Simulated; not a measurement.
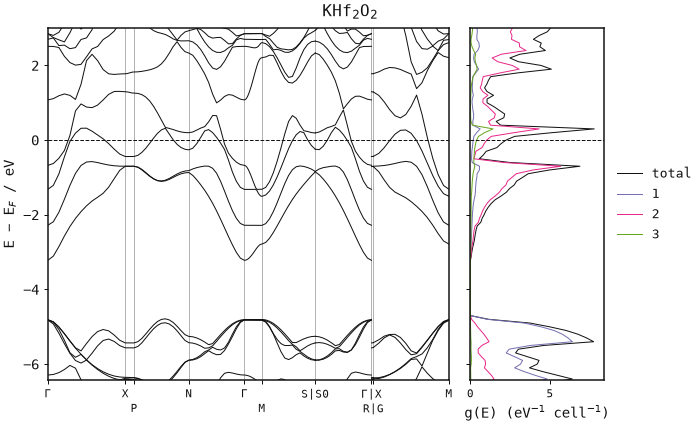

Band structure and density of states. Energies are counted from the Fermi level. The partial curves are projected on Löwdin-orthogonalised atomic shells.

Structure: KHf2O2, space group I4/mmm (No. 139), 5 atoms in the cell.

DFT PBE, scalar-relativistic, plane waves, PAW, no spin polarisation, 18×18×18 k mesh, 420 eV cutoff, Gaussian smearing of 0.1 eV.

The numbered curves are projections. Which is which? The candidates: Hf, K, O.

1 is O; 2 is Hf; 3 is K.

Does this material conduct, going by its bands?

A metal: 2 bands cross the Fermi level along this path.

The structure is an invented one, so it need not be a known or stable phase. The electron count is odd and the run has no spin polarisation, so a magnetic state may lie lower. Spin-orbit coupling is left out, which matters for Hf.

Time and hardware: the PBE single point behind this (5 atoms in its input) took 6.8 min of wall time on one thread of Arm Neoverse V1, with a peak memory of 2.2 GiB. The host was shared, so the time is rough. The program was a development build.
